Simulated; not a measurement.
**What do other settings change for cubic perovskite-type CsPbBr3, size series (40 atoms)?**

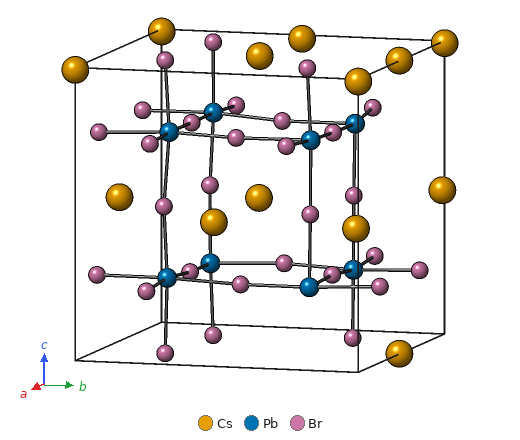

The cell (caesium orange, lead blue, bromine pink). Some periodic images of atoms are drawn too.

The cell holds 40 atoms: 8 Cs, 8 Pb and 24 Br. Its edges and angles: a = 11.740 Å, b = 11.740 Å, c = 11.740 Å, α = 90.0°, β = 90.0°, γ = 90.0°. It derives from CsPbBr3 (cubic perovskite-type), repeated 2×2×2. Cubic perovskite-type CsPbBr3 (cell 5.87, 5.87, 5.87, 90, 90, 90), 2 x 2 x 2 conventional cells; every coordinate displaced by a Gaussian of 0.08 Å.

Geometry: as built.

Reference run: Kohn-Sham DFT, PBE, PAW (set soft_2), plane waves, cutoff 420 eV, Γ point, fermi-dirac smearing of 0.05 eV.

* r.m.s. force component: 0.4106 eV/Å
* pressure: 3.102 GPa
* gap (highest filled to lowest empty level): 1.478 eV
* SCF cycles: 8
* time: 15 s on 4 threads of Arm Neoverse V2, shared host

Q: Estimate how much each variant changes the results, and its time and memory.
- support functions low
- support functions medium
- support functions high
- support functions medium, radius 4.93 Å
- support functions medium, radius 5.28 Å

Each row is set against the plane-wave reference (Kohn-Sham DFT, PBE, PAW (set soft_2), plane waves; r.m.s. force component 0.411 eV/Å). Energies are set beside the reference only for runs with its functional, potentials and electron count. Times are for 4 threads of Arm Neoverse V2, shared host. The reference's time includes the DOS, ELF, the stress and grids, which some other runs skip.

| run | Δ force, r.m.s. (meV/Å) | share of r.m.s. force (%) | Δ energy (meV/atom) | Δ gap (eV) | cycles | time | host memory (GiB) |
| --- | --- | --- | --- | --- | --- | --- | --- |
| reference | - | - | - | - | 8 | 15 s | 1.4 |
| support functions low | 0.438 | 0.107 | -0.714 | 0 | 10 | 71 s | 2.8 |
| support functions medium | 0.418 | 0.102 | -0.714 | 2.0e-4 | 11 | 76 s | 2.8 |
| support functions high | 0.158 | 0.0384 | -0.723 | 2.0e-4 | 15 | 5.7 min | 6.6 |
| support functions medium, radius 4.93 Å | 0.416 | 0.101 | -0.714 | 1.0e-4 | 11 | 71 s | 2.6 |
| support functions medium, radius 5.28 Å | 0.423 | 0.103 | -0.714 | 2.0e-4 | 11 | 1.7 min | 3.0 |

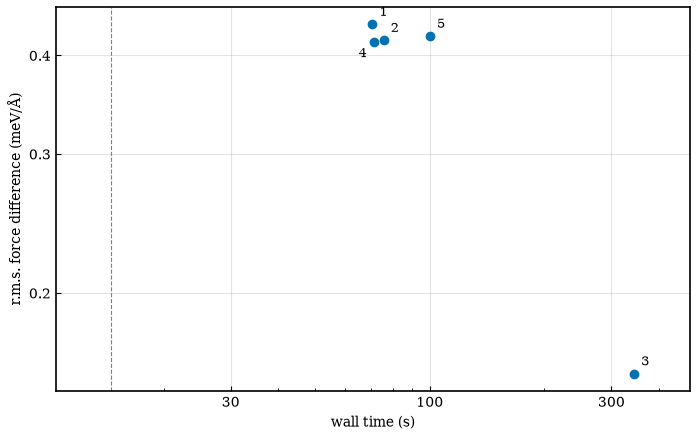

Force difference from the reference against wall time; the dashed line marks the reference's time. Points: 1 support functions low; 2 support functions medium; 3 support functions high; 4 support functions medium, radius 4.93 Å; 5 support functions medium, radius 5.28 Å.

Among numerical settings the force difference runs from 0.16 meV/Å (support functions high) to 0.44 meV/Å (support functions low). At 40 atoms the fastest of the runs at a preset level, support functions low, takes roughly 4.9 times the time of plane waves (whose run also made extra analyses, so the like-for-like ratio is larger), in 10 SCF cycles against 8. Differences between support functions and plane waves include what basis error the plane-wave run still has. 

[Hosts, paths, dates, database ids (printed as entryN), source tags and the programs' standing remarks are cut or masked in the printed files.]
